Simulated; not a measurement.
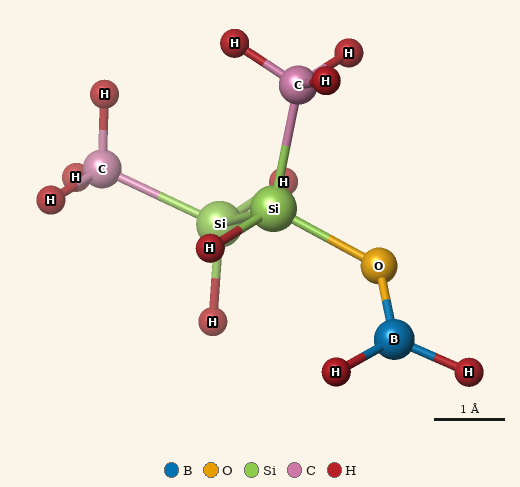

Figure 1. The starting structure (ball-and-stick view, seen at a tilt). Bond lengths as drawn: B–H 1.18 Å, B–O 1.34 Å, C–H 1.10 Å, C–Si 1.88 Å, H–Si 1.45 Å, O–Si 1.74 Å and Si–Si 2.27 Å.

## C₂H₁₁BOSi₂: molecular dynamics (part 1 of 3)

- system: C₂H₁₁BOSi₂, SMILES BO[SiH](C)[SiH2]C
- method: RKS B3LYP/STO-3G

It belongs to a series of runs on one base structure; here: dynamics from the start.

Input file
```yaml
crystal:
  periodic: [false, false, false]
  atoms:
    - { symbol: B, position_ang: [-0.303051, -1.989427, -2.492059] }
    - { symbol: O, position_ang: [0.157219, -0.853214, -1.963139] }
    - { symbol: Si, position_ang: [0.286926, -0.55674, -0.257963] }
    - { symbol: C, position_ang: [2.100338, -0.168377, 0.049636] }
    - { symbol: Si, position_ang: [-1.106827, 1.160046, 0.275837] }
    - { symbol: C, position_ang: [-1.093293, 1.499243, 2.127317] }
    - { symbol: H, position_ang: [-0.344118, -2.065669, -3.666733] }
    - { symbol: H, position_ang: [-0.664763, -2.899177, -1.832241] }
    - { symbol: H, position_ang: [-0.057073, -1.775441, 0.453134] }
    - { symbol: H, position_ang: [2.280728, 0.023943, 1.115307] }
    - { symbol: H, position_ang: [2.740462, -1.008303, -0.24962] }
    - { symbol: H, position_ang: [2.426275, 0.716959, -0.510471] }
    - { symbol: H, position_ang: [-0.706049, 2.357426, -0.428735] }
    - { symbol: H, position_ang: [-2.454253, 0.834388, -0.13654] }
    - { symbol: H, position_ang: [-1.775896, 2.322172, 2.375891] }
    - { symbol: H, position_ang: [-1.412605, 0.620099, 2.701208] }
    - { symbol: H, position_ang: [-0.09302, 1.781872, 2.479272] }
basis:
  gaussian: { orbitals: STO-3G }
hamiltonian:
  xc: b3lyp
md:
  timestep: 0.25
  n_steps: 182
  ensemble: nvt_langevin
  temperature: 700.0
  initial_velocities: maxwell_boltzmann
  seed: 432228
  friction: 0.01
  temperature_schedule:
    - { n_steps: 45, end_temperature: 700.0 }
    - { n_steps: 136, end_temperature: 1400.0 }
scf:
  lower_state_search: "off"
```

Hardware: 1 thread of an Arm (aarch64) CPU, shared host.

Launched with:
```bash
dft run input.yaml --threads 1 --pin off --max-ram 2048MiB --backend cpu --events-out ev --progress --plain --runs-dir out
```

What the program printed
```
Engine: dft, aarch64-unknown-linux-gnu
Functional definition: B3LYP
  parameter a0 = 0.2
  parameter ax = 0.72
  parameter ac = 0.81
  exchange = (1 - a0 - ax)*slater_x + ax*b88_x + a0*exact_x
  correlation = (1 - ac)*vwn_rpa_c + ac*lyp_c
these checks for a lower state are left out or cut short: stability, starts, cluster_reference, orbital_swaps, neighbouring_geometries, increment
685 factors; integrals over basis functions are off by at most 1.7e-5 eV
mean field evaluation 1: about -20488.8251 eV, gradient 2.4e1 eV
mean field evaluation 2: about -20488.8134 eV, gradient 2.6e1 eV
mean field evaluation 4: about -20490.7326 eV, gradient 1.1e0 eV
mean field evaluation 8: about -20490.6415 eV, gradient 1.4e-2 eV
mean field -20490.64147438 eV, -753.0171851280 hartree, gradient 2.3e-6 eV, S^2 0.000000; 0 other end points of the search recorded, 0 dependent functions left out
the calculation of the forces begins
reference -20490.64172521 eV, -753.0171943455 hartree; 32, 32 occupied and 17, 17 virtual orbitals, 685 factors
md step     0: t =     0.00 fs  T =   658.8 K (target 700.0 K)  F+E_penalty+E_count = -20490.64147438 eV  E_kin = 1.447712 eV  (13 SCF iters)
these checks for a lower state are left out or cut short: stability, starts, cluster_reference, orbital_swaps, neighbouring_geometries, increment
685 factors; integrals over basis functions are off by at most 1.7e-5 eV
mean field evaluation 16: about -20490.7237 eV, gradient 5.2e-1 eV
mean field -20490.63178107 eV, -753.0168289054 hartree, gradient 2.6e-6 eV, S^2 0.000000; 0 other end points of the search recorded, 0 dependent functions left out
the calculation of the forces begins
reference -20490.63203165 eV, -753.0168381139 hartree; 32, 32 occupied and 17, 17 virtual orbitals, 685 factors
md step     1: t =     0.25 fs  T =   656.5 K (target 700.0 K)  F+E_penalty+E_count = -20490.63178107 eV  E_kin = 1.442523 eV  (18 SCF iters)
[... from here on the SCF iterations and repeated set-up lines of each step are left out, up to the last step ...]
md step     2: t =     0.50 fs  T =   634.8 K (target 700.0 K)  F+E_penalty+E_count = -20490.60381847 eV  E_kin = 1.394915 eV  (18 SCF iters)
md step     3: t =     0.75 fs  T =   594.2 K (target 700.0 K)  F+E_penalty+E_count = -20490.56097840 eV  E_kin = 1.305782 eV  (18 SCF iters)
md step     4: t =     1.00 fs  T =   582.5 K (target 700.0 K)  F+E_penalty+E_count = -20490.50619056 eV  E_kin = 1.280097 eV  (18 SCF iters)
md step     5: t =     1.25 fs  T =   544.8 K (target 700.0 K)  F+E_penalty+E_count = -20490.44437136 eV  E_kin = 1.197057 eV  (13 SCF iters)
md step     6: t =     1.50 fs  T =   510.2 K (target 700.0 K)  F+E_penalty+E_count = -20490.38156877 eV  E_kin = 1.121073 eV  (13 SCF iters)
md step     7: t =     1.75 fs  T =   495.5 K (target 700.0 K)  F+E_penalty+E_count = -20490.32272613 eV  E_kin = 1.088852 eV  (13 SCF iters)
md step     8: t =     2.00 fs  T =   483.4 K (target 700.0 K)  F+E_penalty+E_count = -20490.27278877 eV  E_kin = 1.062189 eV  (13 SCF iters)
md step     9: t =     2.25 fs  T =   459.1 K (target 700.0 K)  F+E_penalty+E_count = -20490.23463454 eV  E_kin = 1.008757 eV  (13 SCF iters)
md step    10: t =     2.50 fs  T =   452.3 K (target 700.0 K)  F+E_penalty+E_count = -20490.21226827 eV  E_kin = 0.993819 eV  (13 SCF iters)
md step    11: t =     2.75 fs  T =   440.6 K (target 700.0 K)  F+E_penalty+E_count = -20490.20618691 eV  E_kin = 0.968183 eV  (13 SCF iters)
md step    12: t =     3.00 fs  T =   453.8 K (target 700.0 K)  F+E_penalty+E_count = -20490.21132796 eV  E_kin = 0.997140 eV  (13 SCF iters)
md step    13: t =     3.25 fs  T =   447.1 K (target 700.0 K)  F+E_penalty+E_count = -20490.22197047 eV  E_kin = 0.982534 eV  (13 SCF iters)
md step    14: t =     3.50 fs  T =   470.6 K (target 700.0 K)  F+E_penalty+E_count = -20490.23587676 eV  E_kin = 1.034041 eV  (13 SCF iters)
md step    15: t =     3.75 fs  T =   472.6 K (target 700.0 K)  F+E_penalty+E_count = -20490.25115259 eV  E_kin = 1.038537 eV  (13 SCF iters)
md step    16: t =     4.00 fs  T =   474.0 K (target 700.0 K)  F+E_penalty+E_count = -20490.26334647 eV  E_kin = 1.041563 eV  (13 SCF iters)
md step    17: t =     4.25 fs  T =   459.0 K (target 700.0 K)  F+E_penalty+E_count = -20490.26788073 eV  E_kin = 1.008519 eV  (13 SCF iters)
md step    18: t =     4.50 fs  T =   467.1 K (target 700.0 K)  F+E_penalty+E_count = -20490.26329423 eV  E_kin = 1.026406 eV  (13 SCF iters)
md step    19: t =     4.75 fs  T =   460.5 K (target 700.0 K)  F+E_penalty+E_count = -20490.25109965 eV  E_kin = 1.011946 eV  (13 SCF iters)
md step    20: t =     5.00 fs  T =   456.3 K (target 700.0 K)  F+E_penalty+E_count = -20490.23166790 eV  E_kin = 1.002611 eV  (13 SCF iters)
md step    21: t =     5.25 fs  T =   437.2 K (target 700.0 K)  F+E_penalty+E_count = -20490.20465595 eV  E_kin = 0.960809 eV  (13 SCF iters)
md step    22: t =     5.50 fs  T =   414.7 K (target 700.0 K)  F+E_penalty+E_count = -20490.17199716 eV  E_kin = 0.911377 eV  (14 SCF iters)
md step    23: t =     5.75 fs  T =   394.5 K (target 700.0 K)  F+E_penalty+E_count = -20490.13619557 eV  E_kin = 0.866908 eV  (14 SCF iters)
md step    24: t =     6.00 fs  T =   390.4 K (target 700.0 K)  F+E_penalty+E_count = -20490.09892059 eV  E_kin = 0.857888 eV  (14 SCF iters)
md step    25: t =     6.25 fs  T =   381.6 K (target 700.0 K)  F+E_penalty+E_count = -20490.06303984 eV  E_kin = 0.838576 eV  (13 SCF iters)
md step    26: t =     6.50 fs  T =   366.4 K (target 700.0 K)  F+E_penalty+E_count = -20490.03282927 eV  E_kin = 0.805104 eV  (13 SCF iters)
md step    27: t =     6.75 fs  T =   364.9 K (target 700.0 K)  F+E_penalty+E_count = -20490.01078163 eV  E_kin = 0.801815 eV  (13 SCF iters)
md step    28: t =     7.00 fs  T =   355.2 K (target 700.0 K)  F+E_penalty+E_count = -20489.99618160 eV  E_kin = 0.780628 eV  (13 SCF iters)
md step    29: t =     7.25 fs  T =   360.4 K (target 700.0 K)  F+E_penalty+E_count = -20489.98949592 eV  E_kin = 0.791879 eV  (13 SCF iters)
md step    30: t =     7.50 fs  T =   354.1 K (target 700.0 K)  F+E_penalty+E_count = -20489.99061568 eV  E_kin = 0.778099 eV  (13 SCF iters)
md step    31: t =     7.75 fs  T =   369.6 K (target 700.0 K)  F+E_penalty+E_count = -20489.99813428 eV  E_kin = 0.812129 eV  (13 SCF iters)
md step    32: t =     8.00 fs  T =   365.2 K (target 700.0 K)  F+E_penalty+E_count = -20490.01266744 eV  E_kin = 0.802546 eV  (13 SCF iters)
md step    33: t =     8.25 fs  T =   382.7 K (target 700.0 K)  F+E_penalty+E_count = -20490.03215812 eV  E_kin = 0.840900 eV  (13 SCF iters)
md step    34: t =     8.50 fs  T =   388.6 K (target 700.0 K)  F+E_penalty+E_count = -20490.05188127 eV  E_kin = 0.853930 eV  (13 SCF iters)
md step    35: t =     8.75 fs  T =   396.4 K (target 700.0 K)  F+E_penalty+E_count = -20490.06837499 eV  E_kin = 0.871155 eV  (13 SCF iters)
md step    36: t =     9.00 fs  T =   401.4 K (target 700.0 K)  F+E_penalty+E_count = -20490.08123713 eV  E_kin = 0.882053 eV  (13 SCF iters)
md step    37: t =     9.25 fs  T =   416.4 K (target 700.0 K)  F+E_penalty+E_count = -20490.09123955 eV  E_kin = 0.914971 eV  (13 SCF iters)
md step    38: t =     9.50 fs  T =   401.2 K (target 700.0 K)  F+E_penalty+E_count = -20490.09679813 eV  E_kin = 0.881589 eV  (13 SCF iters)
md step    39: t =     9.75 fs  T =   403.9 K (target 700.0 K)  F+E_penalty+E_count = -20490.09685242 eV  E_kin = 0.887450 eV  (13 SCF iters)
md step    40: t =    10.00 fs  T =   401.7 K (target 700.0 K)  F+E_penalty+E_count = -20490.09184808 eV  E_kin = 0.882664 eV  (13 SCF iters)
md step    41: t =    10.25 fs  T =   394.8 K (target 700.0 K)  F+E_penalty+E_count = -20490.08093184 eV  E_kin = 0.867485 eV  (13 SCF iters)
md step    42: t =    10.50 fs  T =   380.3 K (target 700.0 K)  F+E_penalty+E_count = -20490.06491766 eV  E_kin = 0.835656 eV  (12 SCF iters)
md step    43: t =    10.75 fs  T =   372.3 K (target 700.0 K)  F+E_penalty+E_count = -20490.04791520 eV  E_kin = 0.818173 eV  (12 SCF iters)
md step    44: t =    11.00 fs  T =   382.2 K (target 700.0 K)  F+E_penalty+E_count = -20490.03198097 eV  E_kin = 0.839795 eV  (12 SCF iters)
md step    45: t =    11.25 fs  T =   386.0 K (target 700.0 K)  F+E_penalty+E_count = -20490.01744624 eV  E_kin = 0.848260 eV  (12 SCF iters)
md step    46: t =    11.50 fs  T =   394.8 K (target 702.6 K)  F+E_penalty+E_count = -20490.00740950 eV  E_kin = 0.867530 eV  (12 SCF iters)
md step    47: t =    11.75 fs  T =   393.1 K (target 707.7 K)  F+E_penalty+E_count = -20490.00554272 eV  E_kin = 0.863884 eV  (12 SCF iters)
md step    48: t =    12.00 fs  T =   398.4 K (target 712.9 K)  F+E_penalty+E_count = -20490.00975623 eV  E_kin = 0.875462 eV  (12 SCF iters)
md step    49: t =    12.25 fs  T =   390.2 K (target 718.0 K)  F+E_penalty+E_count = -20490.01749589 eV  E_kin = 0.857534 eV  (12 SCF iters)
md step    50: t =    12.50 fs  T =   416.8 K (target 723.2 K)  F+E_penalty+E_count = -20490.02689256 eV  E_kin = 0.915955 eV  (13 SCF iters)
md step    51: t =    12.75 fs  T =   409.8 K (target 728.3 K)  F+E_penalty+E_count = -20490.03536149 eV  E_kin = 0.900481 eV  (13 SCF iters)
md step    52: t =    13.00 fs  T =   412.1 K (target 733.5 K)  F+E_penalty+E_count = -20490.04171790 eV  E_kin = 0.905614 eV  (13 SCF iters)
md step    53: t =    13.25 fs  T =   411.8 K (target 738.6 K)  F+E_penalty+E_count = -20490.04266178 eV  E_kin = 0.904819 eV  (13 SCF iters)
md step    54: t =    13.50 fs  T =   411.1 K (target 743.8 K)  F+E_penalty+E_count = -20490.03664338 eV  E_kin = 0.903292 eV  (13 SCF iters)
md step    55: t =    13.75 fs  T =   398.6 K (target 748.9 K)  F+E_penalty+E_count = -20490.02253064 eV  E_kin = 0.875876 eV  (13 SCF iters)
md step    56: t =    14.00 fs  T =   390.8 K (target 754.0 K)  F+E_penalty+E_count = -20490.00060382 eV  E_kin = 0.858754 eV  (13 SCF iters)
md step    57: t =    14.25 fs  T =   376.1 K (target 759.2 K)  F+E_penalty+E_count = -20489.97209662 eV  E_kin = 0.826441 eV  (13 SCF iters)
md step    58: t =    14.50 fs  T =   365.8 K (target 764.3 K)  F+E_penalty+E_count = -20489.93831434 eV  E_kin = 0.803741 eV  (13 SCF iters)
md step    59: t =    14.75 fs  T =   362.9 K (target 769.5 K)  F+E_penalty+E_count = -20489.90273249 eV  E_kin = 0.797526 eV  (13 SCF iters)
md step    60: t =    15.00 fs  T =   330.6 K (target 774.6 K)  F+E_penalty+E_count = -20489.86625571 eV  E_kin = 0.726409 eV  (13 SCF iters)
md step    61: t =    15.25 fs  T =   311.4 K (target 779.8 K)  F+E_penalty+E_count = -20489.83039980 eV  E_kin = 0.684377 eV  (13 SCF iters)
md step    62: t =    15.50 fs  T =   307.1 K (target 784.9 K)  F+E_penalty+E_count = -20489.79690766 eV  E_kin = 0.674772 eV  (13 SCF iters)
md step    63: t =    15.75 fs  T =   291.4 K (target 790.1 K)  F+E_penalty+E_count = -20489.76815094 eV  E_kin = 0.640418 eV  (13 SCF iters)
md step    64: t =    16.00 fs  T =   286.0 K (target 795.2 K)  F+E_penalty+E_count = -20489.74842370 eV  E_kin = 0.628439 eV  (13 SCF iters)
md step    65: t =    16.25 fs  T =   295.8 K (target 800.4 K)  F+E_penalty+E_count = -20489.73937243 eV  E_kin = 0.650029 eV  (13 SCF iters)
md step    66: t =    16.50 fs  T =   279.2 K (target 805.5 K)  F+E_penalty+E_count = -20489.73994709 eV  E_kin = 0.613471 eV  (12 SCF iters)
md step    67: t =    16.75 fs  T =   276.0 K (target 810.7 K)  F+E_penalty+E_count = -20489.75174012 eV  E_kin = 0.606504 eV  (13 SCF iters)
md step    68: t =    17.00 fs  T =   296.2 K (target 815.8 K)  F+E_penalty+E_count = -20489.77652188 eV  E_kin = 0.650907 eV  (13 SCF iters)
md step    69: t =    17.25 fs  T =   306.6 K (target 821.0 K)  F+E_penalty+E_count = -20489.81034111 eV  E_kin = 0.673829 eV  (12 SCF iters)
md step    70: t =    17.50 fs  T =   333.1 K (target 826.1 K)  F+E_penalty+E_count = -20489.85099041 eV  E_kin = 0.731903 eV  (12 SCF iters)
md step    71: t =    17.75 fs  T =   374.3 K (target 831.2 K)  F+E_penalty+E_count = -20489.89706593 eV  E_kin = 0.822434 eV  (12 SCF iters)
md step    72: t =    18.00 fs  T =   418.8 K (target 836.4 K)  F+E_penalty+E_count = -20489.94430450 eV  E_kin = 0.920236 eV  (13 SCF iters)
md step    73: t =    18.25 fs  T =   461.4 K (target 841.5 K)  F+E_penalty+E_count = -20489.98918739 eV  E_kin = 1.013889 eV  (13 SCF iters)
md step    74: t =    18.50 fs  T =   489.9 K (target 846.7 K)  F+E_penalty+E_count = -20490.02729551 eV  E_kin = 1.076492 eV  (13 SCF iters)
md step    75: t =    18.75 fs  T =   495.4 K (target 851.8 K)  F+E_penalty+E_count = -20490.05487161 eV  E_kin = 1.088527 eV  (13 SCF iters)
md step    76: t =    19.00 fs  T =   493.4 K (target 857.0 K)  F+E_penalty+E_count = -20490.07052425 eV  E_kin = 1.084276 eV  (13 SCF iters)
md step    77: t =    19.25 fs  T =   500.9 K (target 862.1 K)  F+E_penalty+E_count = -20490.07364005 eV  E_kin = 1.100701 eV  (18 SCF iters)
md step    78: t =    19.50 fs  T =   489.4 K (target 867.3 K)  F+E_penalty+E_count = -20490.06391420 eV  E_kin = 1.075393 eV  (18 SCF iters)
md step    79: t =    19.75 fs  T =   496.5 K (target 872.4 K)  F+E_penalty+E_count = -20490.04348573 eV  E_kin = 1.091034 eV  (18 SCF iters)
md step    80: t =    20.00 fs  T =   492.4 K (target 877.6 K)  F+E_penalty+E_count = -20490.01375511 eV  E_kin = 1.081972 eV  (13 SCF iters)
md step    81: t =    20.25 fs  T =   465.5 K (target 882.7 K)  F+E_penalty+E_count = -20489.97792551 eV  E_kin = 1.022881 eV  (13 SCF iters)
md step    82: t =    20.50 fs  T =   435.6 K (target 887.9 K)  F+E_penalty+E_count = -20489.94006602 eV  E_kin = 0.957131 eV  (13 SCF iters)
md step    83: t =    20.75 fs  T =   423.5 K (target 893.0 K)  F+E_penalty+E_count = -20489.90472316 eV  E_kin = 0.930562 eV  (13 SCF iters)
md step    84: t =    21.00 fs  T =   399.2 K (target 898.2 K)  F+E_penalty+E_count = -20489.87578275 eV  E_kin = 0.877128 eV  (12 SCF iters)
md step    85: t =    21.25 fs  T =   381.1 K (target 903.3 K)  F+E_penalty+E_count = -20489.86037905 eV  E_kin = 0.837355 eV  (12 SCF iters)
md step    86: t =    21.50 fs  T =   385.3 K (target 908.5 K)  F+E_penalty+E_count = -20489.86029857 eV  E_kin = 0.846592 eV  (13 SCF iters)
md step    87: t =    21.75 fs  T =   384.6 K (target 913.6 K)  F+E_penalty+E_count = -20489.86931765 eV  E_kin = 0.845221 eV  (13 SCF iters)
md step    88: t =    22.00 fs  T =   378.8 K (target 918.8 K)  F+E_penalty+E_count = -20489.88707109 eV  E_kin = 0.832391 eV  (13 SCF iters)
md step    89: t =    22.25 fs  T =   428.9 K (target 923.9 K)  F+E_penalty+E_count = -20489.91674180 eV  E_kin = 0.942430 eV  (13 SCF iters)
md step    90: t =    22.50 fs  T =   421.7 K (target 929.0 K)  F+E_penalty+E_count = -20489.95201945 eV  E_kin = 0.926729 eV  (13 SCF iters)
md step    91: t =    22.75 fs  T =   426.8 K (target 934.2 K)  F+E_penalty+E_count = -20489.98559502 eV  E_kin = 0.937774 eV  (13 SCF iters)
md step    92: t =    23.00 fs  T =   455.3 K (target 939.3 K)  F+E_penalty+E_count = -20490.01452051 eV  E_kin = 1.000478 eV  (13 SCF iters)
md step    93: t =    23.25 fs  T =   472.3 K (target 944.5 K)  F+E_penalty+E_count = -20490.03391575 eV  E_kin = 1.037751 eV  (13 SCF iters)
md step    94: t =    23.50 fs  T =   468.8 K (target 949.6 K)  F+E_penalty+E_count = -20490.04132447 eV  E_kin = 1.030152 eV  (14 SCF iters)
md step    95: t =    23.75 fs  T =   462.2 K (target 954.8 K)  F+E_penalty+E_count = -20490.03621251 eV  E_kin = 1.015724 eV  (13 SCF iters)
md step    96: t =    24.00 fs  T =   449.1 K (target 959.9 K)  F+E_penalty+E_count = -20490.01992072 eV  E_kin = 0.986924 eV  (13 SCF iters)
md step    97: t =    24.25 fs  T =   442.0 K (target 965.1 K)  F+E_penalty+E_count = -20489.99594016 eV  E_kin = 0.971186 eV  (13 SCF iters)
md step    98: t =    24.50 fs  T =   442.5 K (target 970.2 K)  F+E_penalty+E_count = -20489.96432340 eV  E_kin = 0.972262 eV  (12 SCF iters)
md step    99: t =    24.75 fs  T =   436.0 K (target 975.4 K)  F+E_penalty+E_count = -20489.92730027 eV  E_kin = 0.958055 eV  (13 SCF iters)
md step   100: t =    25.00 fs  T =   424.9 K (target 980.5 K)  F+E_penalty+E_count = -20489.89030743 eV  E_kin = 0.933763 eV  (13 SCF iters)
md step   101: t =    25.25 fs  T =   428.7 K (target 985.7 K)  F+E_penalty+E_count = -20489.85274582 eV  E_kin = 0.942009 eV  (12 SCF iters)
```

The B3LYP/STO-3G dynamics run behind this (17 atoms in its input) took 8.7 min on one thread (processor not recorded). The program was a development build.
